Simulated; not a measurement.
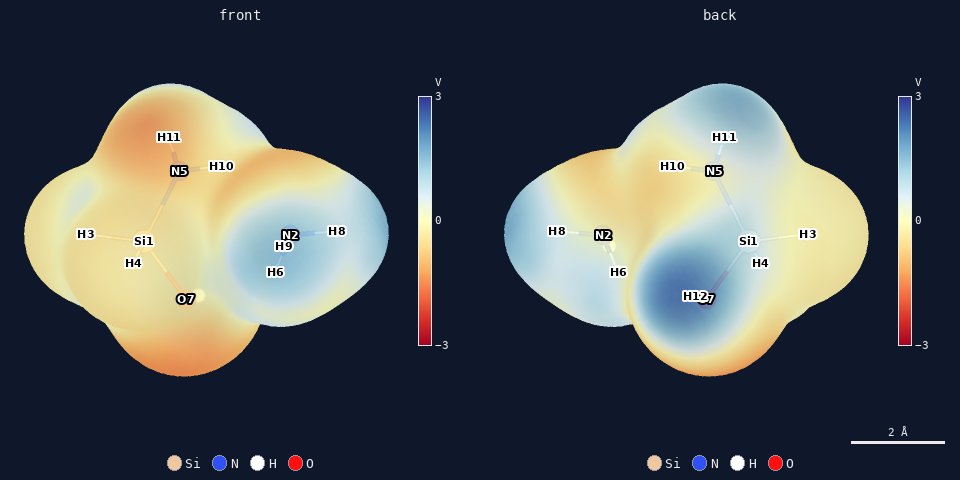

Figure 1: H5NOSi···NH3. The electrostatic potential painted on the density surface at 0.002 e/bohr³, seen from the front and from behind; red is negative and blue positive.

The product side of a reaction path; geometry: PBE0-D4/def2-TZVP.

Computed with RKS PBE0-D4/def2-TZVPP.

```xyz
12

Si   -0.8799   -1.1297    0.1288
N     1.6740    1.1829    0.1546
H    -2.1508   -1.9031    0.0799
H     0.1204   -1.7727    1.0124
N    -1.2905    0.4253    0.6676
H     1.5684    0.4891   -0.5793
O    -0.1011   -1.1865   -1.3371
H     2.0896    2.0056   -0.2643
H     2.3446    0.8147    0.8183
H    -0.5607    1.1210    0.7547
H    -2.2245    0.7924    0.6499
H    -0.5895   -0.8391   -2.0855
```

> Which sites attract a positive test charge, and which a negative one?

A positive charge is drawn to the negative regions and a negative charge to the positive ones. The most negative region (about −1.4 V) lies over O7, the most positive (about +2.4 V) over H12. O7 is a likely acceptor of a hydrogen bond.

The PBE0-D4/def2-TZVPP run behind this (12 atoms in its input) took 2.5 s on 4 threads of Arm Neoverse V1. Command: `dft run in.yaml --threads 4 --pin off --events-out ev --progress --plain --max-ram 9574MiB`. The host was shared, so the time is rough. The program was a development build.
